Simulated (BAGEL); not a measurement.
# HF/3-21G (density fitting with qzvpp-jkfit) run of C3H4ClF (SMILES C/C(F)=C\Cl)

Aim: the energy change on altering one bond length of C3H4ClF at HF/3-21G (density fitting with qzvpp-jkfit), from 2 runs. 

The results are computed with BAGEL 1.2.2.

## Step 1: The structure to begin with

The species is C3H4ClF (9 atoms), meant as a singlet with charge 0. SMILES: `C/C(F)=C\Cl`. The coordinates come from a GFN2-xTB relaxation.

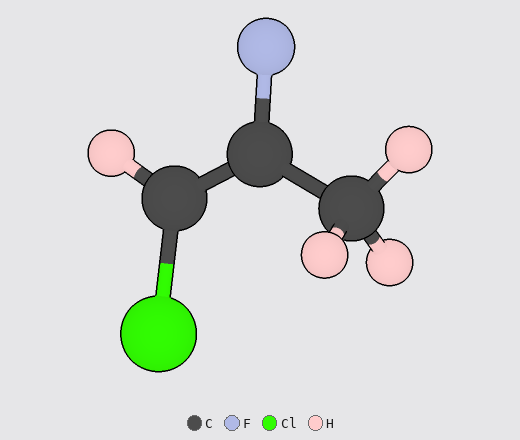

The structure, seen from a chosen angle (carbon dark grey, fluorine light blue, chlorine green, hydrogen pink).

## Step 2: The energy at HF/3-21G (density fitting with qzvpp-jkfit)

Input file input.json:

```json
{ "bagel": [

{
  "title": "molecule",
  "basis": "3-21g",
  "df_basis": "qzvpp-jkfit",
  "angstrom": true,
  "geometry": [
    { "atom": "C", "xyz": [   -0.140970,   -1.122640,   -0.219010 ] },
    { "atom": "C", "xyz": [    0.519750,    0.191320,    0.009940 ] },
    { "atom": "F", "xyz": [    1.869600,    0.167990,   -0.067980 ] },
    { "atom": "C", "xyz": [   -0.056480,    1.355560,    0.276800 ] },
    { "atom": "Cl", "xyz": [   -1.760720,    1.494330,    0.397310 ] },
    { "atom": "H", "xyz": [   -0.712410,   -1.417110,    0.659810 ] },
    { "atom": "H", "xyz": [    0.612040,   -1.877480,   -0.426680 ] },
    { "atom": "H", "xyz": [   -0.828690,   -1.058450,   -1.060600 ] },
    { "atom": "H", "xyz": [    0.497880,    2.266470,    0.430410 ] }
  ]
},
{ "title": "hf" },
{ "title": "print", "file": "orbitals.molden", "orbitals": true }

]}
```

Command:

```bash
$ BAGEL_NUM_THREADS=1 BAGEL input.json > input.out
```

The program printed:

```text
* using 1 threads per process

  ===============================================================
  ===============================================================

  *** Geometry ***

  { "atom" : "C", "xyz" : [     -0.266395,     -2.121482,     -0.413869 ] },
  { "atom" : "C", "xyz" : [      0.982185,      0.361542,      0.018784 ] },
  { "atom" : "F", "xyz" : [      3.533032,      0.317455,     -0.128464 ] },
  { "atom" : "C", "xyz" : [     -0.106732,      2.561637,      0.523076 ] },
  { "atom" : "Cl", "xyz" : [     -3.327279,      2.823874,      0.750807 ] },
  { "atom" : "H", "xyz" : [     -1.346260,     -2.677950,      1.246860 ] },
  { "atom" : "H", "xyz" : [      1.156588,     -3.547923,     -0.806308 ] },
  { "atom" : "H", "xyz" : [     -1.565997,     -2.000181,     -2.004244 ] },
  { "atom" : "H", "xyz" : [      0.940857,      4.283008,      0.813357 ] },

  Number of auxiliary basis functions:      502

  Since a DF basis is specified, we compute 2- and 3-index integrals:
    o Being stored without compression. Storage requirement is 0.013 GB

  Number of basis functions:       57
  Number of electrons      :       48

    * METHOD: MOLECULE                             0.21

  *** RHF ***

  === Nuclear Repulsion ===
   211.7019076763

      * DIIS with orbital gradients will be used.

  === RHF iteration (3-21g) ===
      0       -671.36215725          0.01722436           0.05
      1       -671.43320462          0.00846486           0.05
      2       -671.44876486          0.00171751           0.05
      3       -671.44985263          0.00030529           0.05
      4       -671.44989966          0.00011222           0.05
      5       -671.44990698          0.00002215           0.05
      6       -671.44990734          0.00000719           0.05
      7       -671.44990737          0.00000256           0.05
      8       -671.44990737          0.00000107           0.05
      9       -671.44990737          0.00000035           0.05
     10       -671.44990737          0.00000012           0.05
     11       -671.44990737          0.00000004           0.05
     12       -671.44990737          0.00000001           0.05
     13       -671.44990737          0.00000000           0.05
    * SCF iteration converged.

    * Permanent dipole moment:
           (   -0.000599,     0.449865,     0.090637) a.u.

    * METHOD: HF                                   0.82

    * METHOD: PRINT                                0.01

  ===============================================================
```

It took 1.2 s on 1 thread of Arm Neoverse V1, shared host; peak memory 0.091 GiB.

## Step 3: The distorted shape

Input file job.json:

```json
{ "bagel": [

{
  "title": "molecule",
  "basis": "3-21g",
  "df_basis": "qzvpp-jkfit",
  "angstrom": "true",
  "geometry": [
    { "atom": "C", "xyz": [   -0.743346,   -0.518800,   -0.052883 ] },
    { "atom": "C", "xyz": [   -0.082626,    0.795160,    0.176067 ] },
    { "atom": "F", "xyz": [    1.267224,    0.771830,    0.098147 ] },
    { "atom": "C", "xyz": [   -0.658856,    1.959400,    0.442927 ] },
    { "atom": "Cl", "xyz": [   -2.363096,    2.098170,    0.563437 ] },
    { "atom": "H", "xyz": [   -1.314786,   -0.813270,    0.825937 ] },
    { "atom": "H", "xyz": [    0.612040,   -1.877480,   -0.426680 ] },
    { "atom": "H", "xyz": [   -1.431066,   -0.454610,   -0.894473 ] },
    { "atom": "H", "xyz": [   -0.104496,    2.870310,    0.596537 ] }
  ]
},
{ "title": "hf" },
{ "title": "print", "file": "orbitals.molden", "orbitals": "true" }

]}
```

Command:

```bash
$ BAGEL_NUM_THREADS=1 BAGEL job.json > job.out
```

The program printed:

```text
* using 1 threads per process

  ===============================================================
  ===============================================================

  *** Geometry ***

  { "atom" : "C", "xyz" : [     -1.404720,     -0.980390,     -0.099934 ] },
  { "atom" : "C", "xyz" : [     -0.156141,      1.502635,      0.332718 ] },
  { "atom" : "F", "xyz" : [      2.394706,      1.458547,      0.185471 ] },
  { "atom" : "C", "xyz" : [     -1.245057,      3.702729,      0.837011 ] },
  { "atom" : "Cl", "xyz" : [     -4.465604,      3.964967,      1.064742 ] },
  { "atom" : "H", "xyz" : [     -2.484585,     -1.536858,      1.560795 ] },
  { "atom" : "H", "xyz" : [      1.156588,     -3.547923,     -0.806308 ] },
  { "atom" : "H", "xyz" : [     -2.704323,     -0.859088,     -1.690309 ] },
  { "atom" : "H", "xyz" : [     -0.197469,      5.424100,      1.127292 ] },

  Number of auxiliary basis functions:      502

  Since a DF basis is specified, we compute 2- and 3-index integrals:
    o Being stored without compression. Storage requirement is 0.013 GB

  Number of basis functions:       57
  Number of electrons      :       48

    * METHOD: MOLECULE                             0.22

  *** RHF ***

  === Nuclear Repulsion ===
   209.0464526658

      * DIIS with orbital gradients will be used.

  === RHF iteration (3-21g) ===
      0       -671.20365857          0.01716338           0.06
      1       -671.28008546          0.00863673           0.05
      2       -671.29671834          0.00182832           0.05
      3       -671.29813191          0.00036245           0.05
      4       -671.29820024          0.00016773           0.05
      5       -671.29821354          0.00003313           0.05
      6       -671.29821432          0.00001137           0.05
      7       -671.29821440          0.00000528           0.05
      8       -671.29821441          0.00000143           0.05
      9       -671.29821441          0.00000071           0.05
     10       -671.29821441          0.00000026           0.06
     11       -671.29821441          0.00000009           0.05
     12       -671.29821441          0.00000003           0.05
     13       -671.29821441          0.00000002           0.05
     14       -671.29821441          0.00000000           0.05
    * SCF iteration converged.

    * Permanent dipole moment:
           (    0.151548,     0.246909,     0.038092) a.u.

    * METHOD: HF                                   0.91

    * METHOD: PRINT                                0.01

  ===============================================================
```

Wall time 1.3 s (1 thread of Arm Neoverse V1, shared host); peak memory 0.092 GiB.

## Step 4: Results

Level: HF/3-21G (density fitting with qzvpp-jkfit).

| quantity | value |
| --- | --- |
| first shape: total energy | -671.44991 Eh |
| first shape: dipole moment | 1.17 D |
| first shape: HOMO energy | -9.88 eV |
| first shape: LUMO energy | 4.33 eV |
| first shape: HOMO–LUMO gap | 14.20 eV |
| distorted shape: total energy | -671.29821 Eh |
| distorted shape: dipole moment | 0.74 D |
| distorted shape: HOMO energy | -10.05 eV |
| distorted shape: LUMO energy | 1.84 eV |
| distorted shape: HOMO–LUMO gap | 11.89 eV |
| energy change with the C1–H7 bond stretched from 1.086 to 1.955 Å | 4.128 eV |

In words: With the C1–H7 bond stretched from 1.086 to 1.955 Å the energy rises by 4.13 eV (398 kJ/mol). The first shape isn't relaxed at this level, so the change isn't measured from a minimum. A restricted reference can't describe the breaking bond well at this length.
